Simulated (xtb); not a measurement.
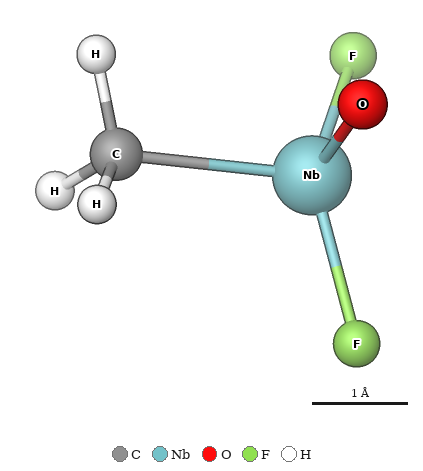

**Figure 1.** The structure as given in the input (ball-and-stick view, seen at a tilt). Sticks mark near contacts. Bond lengths as drawn: C–H 1.08 Å, C–Nb 2.13 Å, F–Nb 1.86 Å and Nb–O 1.70 Å.

**Frequency calculation of CH$_{3}$F$_{2}$NbO**

System: CH$_{3}$F$_{2}$NbO, SMILES [CH3][Nb](=[O])([F])[F].
Method: GFN0-xTB (xtb 6.7.1).

The geometry was optimised with GFN0-xTB.

Output:
```
* xtb version 6.7.1
   ID    Z sym.   atoms
    1    6 c      1
    2   41 nb     2
    3    8 o      3
    4    9 f      4, 5
    5    1 h      6-8

           -------------------------------------------------
          |                Calculation Setup                |
           -------------------------------------------------

          program call               : xtb mol.coord --gfn 0 --hess --molden --norestart --parallel 1
          coordinate file            : mol.coord
          omp threads                :                     1

           -------------------------------------------------
          |                 G F N 0 - x T B                 |
           -------------------------------------------------

      * Hamiltonian:
        H0-scaling (s, p, d)           2.000000    2.486800    2.270000
        zeta-weighting                 1.000000
      * Dispersion:
        s8                             2.850000
        a1                             0.800000
        a2                             4.600000
        s9                             0.000000
      * Repulsion:
        kExp                           1.500000
        rExp                           1.000000
      * Coulomb:
        alpha                          0.000000
        third order                    atomic
        anisotropic                    false
      * Polar bond correction:
        rad-shift                      0.053700
        strength                      -0.012900
        en-exp                         3.484700
        en-scale                       0.509700

          ...................................................
          :                      SETUP                      :
          :.................................................:
          :  # basis functions                  32          :
          :  # atomic orbitals                  31          :
          :  # shells                           17          :
          :  # electrons                        32          :
          :  electronic temp.          300.0000000     K    :
          :  accuracy                    1.0000000          :
          :  -> integral cutoff          0.2500000E+02      :
          :  -> integral neglect         0.1000000E-07      :
          ...................................................
  Checking positiv definite overlap ...  done.

         #    Occupation            Energy/Eh            Energy/eV
      -------------------------------------------------------------
         1        2.0000           -0.8052343             -21.9115
       ...           ...                  ...                  ...
        10        2.0000           -0.4434782             -12.0677
        11        2.0000           -0.4427037             -12.0466
        12        2.0000           -0.4420235             -12.0281
        13        2.0000           -0.4407431             -11.9932
        14        2.0000           -0.4378965             -11.9158
        15        2.0000           -0.4372594             -11.8984
        16        2.0000           -0.4206792             -11.4473 (HOMO)
        17                         -0.2769453              -7.5361 (LUMO)
        18                         -0.2726890              -7.4202
        19                         -0.1988205              -5.4102
        20                         -0.1985834              -5.4037
        21                         -0.1698598              -4.6221
       ...                                ...                  ...
        31                          0.4624661              12.5843
      -------------------------------------------------------------
                  HL-Gap            0.1437339 Eh            3.9112 eV
             Fermi-level            0.0000000 Eh            0.0000 eV

 EHT (total)                   0 d,  0 h,  0 min,  0.001 sec
 EHT setup                      ...        0 min,  0.000 sec (  3.228%)
 Coordination number            ...        0 min,  0.000 sec (  1.477%)
 EEQ model density              ...        0 min,  0.000 sec (  1.773%)
 D4 Dispersion                  ...        0 min,  0.000 sec (  6.931%)
 Integral evaluation            ...        0 min,  0.000 sec ( 25.686%)
 Cholesky factorization         ...        0 min,  0.000 sec (  1.349%)
 Zeroth order Hamiltonian       ...        0 min,  0.000 sec ( 15.694%)
 Gradient calculation           ...        0 min,  0.001 sec ( 39.547%)

         :::::::::::::::::::::::::::::::::::::::::::::::::::::
         ::                     SUMMARY                     ::
         :::::::::::::::::::::::::::::::::::::::::::::::::::::
         :: total energy             -16.677731456354 Eh    ::
         :: gradient norm              0.000143943481 Eh/a0 ::
         :: HOMO-LUMO gap              3.911198921326 eV    ::
         ::.................................................::
         :: H0 energy                -16.643189662587 Eh    ::
         :: repulsion energy           0.100546647561 Eh    ::
         :: electrostat energy        -0.133301774000 Eh    ::
         :: -> Gsolv                   0.000000000000 Eh    ::
         ::    -> Gsasa                0.000000000000 Eh    ::
         ::    -> Gshift               0.000000000000 Eh    ::
         :: dispersion energy         -0.001786667328 Eh    ::
         :: short-range corr.         -0.000000000000 Eh    ::
         :: add. restraining           0.000000000000 Eh    ::
         :: total charge               0.000000000000 e     ::
         :::::::::::::::::::::::::::::::::::::::::::::::::::::

           -------------------------------------------------
          |                Numerical Hessian                |
           -------------------------------------------------
step length          :   0.00500
SCC accuracy         :   0.30000
Hessian scale factor :   1.00000
frozen atoms in %    :   0.00000    0
RMS gradient         :   0.00014
estimated CPU  time      0.00 min

writing file <hessian>.

 projected vibrational frequencies (cm⁻¹)
eigval :       -0.00    -0.00    -0.00     0.00     0.00     0.00
eigval :       53.30    70.10    83.47    85.93   127.19   139.51
eigval :      369.88   387.62   430.95   436.36   453.80   641.84
eigval :     1174.04  1435.98  1444.70  3105.57  3150.97  3154.33
           -------------------------------------------------
          |                Property Printout                |
           -------------------------------------------------

    * Orbital Energies and Occupations

         #    Occupation            Energy/Eh            Energy/eV
      -------------------------------------------------------------
         1        2.0000           -0.8052343             -21.9115
       ...           ...                  ...                  ...
         4        2.0000           -0.6223706             -16.9356
         5        2.0000           -0.5283947             -14.3784
         6        2.0000           -0.5276101             -14.3570
         7        2.0000           -0.4481483             -12.1947
         8        2.0000           -0.4452089             -12.1148
         9        2.0000           -0.4436956             -12.0736
        10        2.0000           -0.4434782             -12.0677
        11        2.0000           -0.4427037             -12.0466
        12        2.0000           -0.4420235             -12.0281
        13        2.0000           -0.4407431             -11.9932
        14        2.0000           -0.4378965             -11.9158
        15        2.0000           -0.4372594             -11.8984
        16        2.0000           -0.4206792             -11.4473 (HOMO)
        17                         -0.2769453              -7.5361 (LUMO)
        18                         -0.2726890              -7.4202
        19                         -0.1988205              -5.4102
        20                         -0.1985834              -5.4037
        21                         -0.1698598              -4.6221
        22                         -0.1385678              -3.7706
        23                         -0.0898341              -2.4445
        24                         -0.0882440              -2.4012
        25                          0.0288443               0.7849
        26                          0.0617962               1.6816
        27                          0.0868623               2.3636
       ...                                ...                  ...
        31                          0.4624661              12.5843
      -------------------------------------------------------------
                  HL-Gap            0.1437339 Eh            3.9112 eV
             Fermi-level            0.0000000 Eh            0.0000 eV

     #   Z          covCN         q      C6AA      α(0)
     1   6 c        3.617    -0.486    35.996     8.744
     2  41 nb       2.936     0.622   277.791    36.445
     3   8 o        0.734    -0.391    21.462     6.214
     4   9 f        0.671    -0.202    11.321     3.878
     5   9 f        0.671    -0.202    11.320     3.878
     6   1 h        0.933     0.227     0.971     1.541
     7   1 h        0.933     0.228     0.966     1.537
     8   1 h        0.929     0.203     1.082     1.627

 Mol. C6AA /au·bohr⁶  :       1313.284565
 Mol. C8AA /au·bohr⁸  :      76490.423449
 Mol. α(0) /au        :         63.863143

Wiberg/Mayer (AO) data.
largest (>0.10) Wiberg bond orders for each atom

 ---------------------------------------------------------------------------
     #   Z sym  total        # sym  WBO       # sym  WBO       # sym  WBO
 ---------------------------------------------------------------------------
     1   6 c    3.695 --     7 h    0.997     6 h    0.996     8 h    0.993
                             2 nb   0.692
     2  41 nb   2.929 --     3 o    1.241     1 c    0.692     4 f    0.502
                             5 f    0.502
     3   8 o    1.280 --     2 nb   1.241
     4   9 f    0.529 --     2 nb   0.502
     5   9 f    0.529 --     2 nb   0.502
     6   1 h    0.998 --     1 c    0.996
     7   1 h    0.998 --     1 c    0.997
     8   1 h    0.994 --     1 c    0.993
 ---------------------------------------------------------------------------

Topologies differ in total number of bonds
Writing topology from bond orders to xtbtopo.mol

MOs/occ written to file <molden.input>

 dipole moment from electron density (au)
     X       Y       Z
  -1.7617   2.5573  -1.6909  total (Debye):    8.987

           -------------------------------------------------
          |               Frequency Printout                |
           -------------------------------------------------
 projected vibrational frequencies (cm⁻¹)
eigval :       -0.00    -0.00    -0.00     0.00     0.00     0.00
eigval :       53.30    70.10    83.47    85.93   127.19   139.51
eigval :      369.88   387.62   430.95   436.36   453.80   641.84
eigval :     1174.04  1435.98  1444.70  3105.57  3150.97  3154.33
 reduced masses (amu)
   1: 24.33   2: 57.49   3: 44.68   4: 47.62   5: 34.25   6: 19.28   7: 29.84   8:  1.39
   9: 18.28  10: 36.58  11: 22.59  12: 20.36  13: 20.24  14: 19.09  15: 23.02  16: 22.81
  17:  4.38  18: 27.80  19:  3.00  20:  1.74  21:  1.73  22:  1.24  23:  2.03  24:  2.03
 IR intensities (km·mol⁻¹)
   1:  3.00   2:  0.60   3:  1.23   4:  0.53   5:  1.04   6:  5.71   7:  4.27   8:  0.01
   9:  3.10  10:  1.06  11:  4.34  12:  5.45  13:  0.47  14:  3.41  15: 12.60  16:  1.80
  17:  9.12  18:  0.73  19: 23.31  20: 12.34  21: 15.90  22: 22.31  23:  7.73  24: 10.48
 Raman intensities (Ä⁴*amu⁻¹)
   1:  0.00   2:  0.00   3:  0.00   4:  0.00   5:  0.00   6:  0.00   7:  0.00   8:  0.00
   9:  0.00  10:  0.00  11:  0.00  12:  0.00  13:  0.00  14:  0.00  15:  0.00  16:  0.00
  17:  0.00  18:  0.00  19:  0.00  20:  0.00  21:  0.00  22:  0.00  23:  0.00  24:  0.00
 output can be read by thermo (or use thermo option).
 writing <g98.out> molden fake output.
 recommended (thermochemical) frequency scaling factor: 1.0
Molecule has the following symmetry elements: (sigma)
It seems to be the Cs point group
           -------------------------------------------------
          |             Thermodynamic Functions             |
           -------------------------------------------------

cs  symmetry found (for desy threshold:  0.10E+00) used in thermo

          ...................................................
          :                      SETUP                      :
          :.................................................:
          :  # frequencies                          18      :
          :  # imaginary freq.                       0      :
          :  linear?                             false      :
          :  only rotor calc.                    false      :
          :  symmetry                               cs      :
          :  rotational number                       1      :
          :  scaling factor                  1.0000000      :
          :  rotor cutoff                   50.0000000 cm⁻¹ :
          :  imag. cutoff                  -20.0000000 cm⁻¹ :
          :.................................................:

    mode    ω/cm⁻¹     T·S(HO)/kcal·mol⁻¹    T·S(FR)/kcal·mol⁻¹   T·S(vib)
   ------------------------------------------------------------------------
       1     53.30    -1.39868 ( 56.35%)    -1.03708 ( 43.65%)    -1.24084
       2     70.10    -1.23749 ( 79.44%)    -0.95603 ( 20.56%)    -1.17962
       3     83.47    -1.13524 ( 88.59%)    -0.90439 ( 11.41%)    -1.10890
       4     85.93    -1.11828 ( 89.71%)    -0.89580 ( 10.29%)    -1.09539
       5    127.19    -0.89088 ( 97.67%)    -0.77972 (  2.33%)    -0.88829
       6    139.51    -0.83797 ( 98.38%)    -0.75236 (  1.62%)    -0.83658
   ------------------------------------------------------------------------

   temp. (K)  partition function   enthalpy   heat capacity  entropy
                                   cal/mol     cal/K/mol   cal/K/mol   J/K/mol
 298.15  VIB  0.133E+04             3855.152     19.357     26.325
         ROT  0.164E+06              888.752      2.981     26.838
         INT  0.218E+09             4743.904     22.338     53.163
         TR   0.199E+28             1481.254      4.968     41.136
         TOT                        6225.1584    27.3060    94.2995   394.5490

       T/K    H(0)-H(T)+PV         H(T)/Eh          T*S/Eh         G(T)/Eh
   ------------------------------------------------------------------------
    298.15    0.992042E-02    0.480695E-01    0.448047E-01    0.326482E-02
   ------------------------------------------------------------------------

         :::::::::::::::::::::::::::::::::::::::::::::::::::::
         ::                  THERMODYNAMIC                  ::
         :::::::::::::::::::::::::::::::::::::::::::::::::::::
         :: total free energy         -16.674466633792 Eh   ::
         ::.................................................::
         :: total energy              -16.677731456354 Eh   ::
         :: zero point energy           0.038149127095 Eh   ::
         :: G(RRHO) w/o ZPVE           -0.034884304533 Eh   ::
         :: G(RRHO) contrib.            0.003264822563 Eh   ::
         :::::::::::::::::::::::::::::::::::::::::::::::::::::

           -------------------------------------------------
          | TOTAL ENERGY              -16.677731456354 Eh   |
          | TOTAL ENTHALPY            -16.629661907878 Eh   |
          | TOTAL FREE ENERGY         -16.674466633792 Eh   |
          | GRADIENT NORM               0.000143943481 Eh/α |
          | HOMO-LUMO GAP               3.911198921326 eV   |
           -------------------------------------------------

------------------------------------------------------------------------
------------------------------------------------------------------------
 total:
 *  cpu-time:     0 d,  0 h,  0 min,  0.059 sec
 * ratio c/w:     0.999 speedup
 SCF:
 *  cpu-time:     0 d,  0 h,  0 min,  0.001 sec
 * ratio c/w:     0.999 speedup
 analytical hessian:
 *  cpu-time:     0 d,  0 h,  0 min,  0.049 sec
 * ratio c/w:     0.999 speedup
```

File vibspectrum:
```
$vibrational spectrum
#  mode     symmetry     wave number   IR intensity    selection rules
#                         cm**(-1)      (km*mol⁻¹)        IR
     1                      -0.00         0.00000          -
     2                      -0.00         0.00000          -
     3                      -0.00         0.00000          -
     4                       0.00         0.00000          -
     5                       0.00         0.00000          -
     6                       0.00         0.00000          -
     7        a             53.30         4.26864         YES
     8        a             70.10         0.00697         NO
     9        a             83.47         3.09580         YES
    10        a             85.93         1.06048         YES
    11        a            127.19         4.33610         YES
    12        a            139.51         5.45492         YES
    13        a            369.88         0.47400         YES
    14        a            387.62         3.40827         YES
    15        a            430.95        12.60418         YES
    16        a            436.36         1.79749         YES
    17        a            453.80         9.12355         YES
    18        a            641.84         0.72572         YES
    19        a           1174.04        23.30753         YES
    20        a           1435.98        12.34021         YES
    21        a           1444.70        15.89993         YES
    22        a           3105.57        22.30764         YES
    23        a           3150.97         7.73122         YES
    24        a           3154.33        10.48169         YES
$end
```

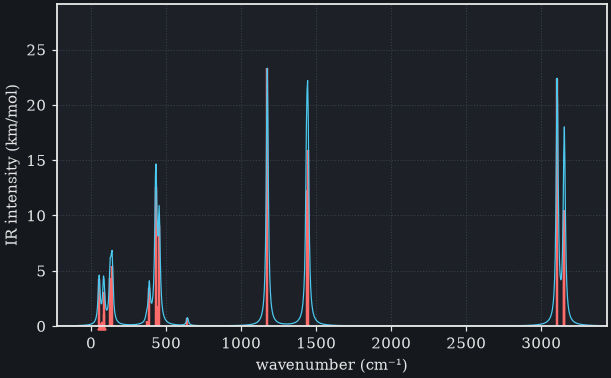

**Figure 2.** Harmonic infrared spectrum, unscaled: sticks (degenerate modes added up, dark ones marked on the axis) with a Lorentzian envelope of 16 cm⁻¹ full width, scaled to the tallest stick. 18 modes from 53 to 3154 cm⁻¹, none imaginary. The strongest line is at 1174 cm⁻¹ (23 km/mol).

This output came from the following input.

The input (mol.coord):
```
$coord
     -1.772752077511     -0.081560579539      0.991501503069  c
      1.573253690535      0.349070209741     -1.189847157109  nb
      3.148737257896     -1.974215779658      0.359180244508  o
      1.018033257858     -1.094850624824     -4.335485264161  f
      3.229995481255      3.236949673394     -0.092067456792  f
     -2.485745744333     -1.983437643146      0.738845120206  h
     -1.312225820940      0.182226290198      2.967814878725  h
     -3.225233371421      1.257915092118      0.454611413801  h
$end
```

Command:
```bash
xtb mol.coord --gfn 0 --hess --molden --norestart --parallel 1 | tee xtb.out
```

Summary:

```csv
quantity,value
outcome,converged
electrons treated,32
total energy,−16.677731 hartree
dispersion energy,−0.001787 hartree
basis functions,32
HOMO,−11.45 eV
LUMO,−7.54 eV
zero-point energy,0.038149 hartree
dipole moment,8.99 D
"wavenumbers, lowest and highest",53 and 3154 cm⁻¹
hardware,"1 thread of AMD EPYC (Zen 5), 16 GiB of memory available, shared host"
peak memory,0.071 GiB
```
